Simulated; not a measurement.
# States layer by layer in honeycomb InP bilayer

The density of states of honeycomb InP bilayer, projected onto the atoms of each layer (PBE-D3(BJ), 66 × 66 k-points in the plane). Symbols along the top name the layers, the dashed line is the valence edge. The brightest or darkest 1 % of values share one colour.

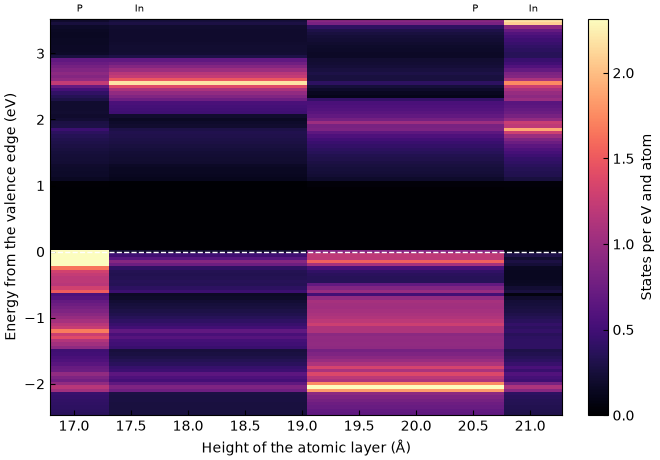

On this mesh of k-points the gap is 0.93 eV, and no layer has states in it. In the top 1 eV of the valence band the P layer at 17.1 Å has the most states per atom (1.66 per eV), in the lowest 1 eV of the conduction band the In layer at 21.0 Å (0.56). Spin–orbit coupling is left out. The sheet is a model: the run doesn't tell whether it can be made.

Values given without a source come from calculations.

The run (SCF, bands and DOS, PBE-D3(BJ), InP, 4 atoms, k-mesh 66×66×1, cutoff 420 eV) took 3.6 min on 4 threads of Arm Neoverse V1, shared host.
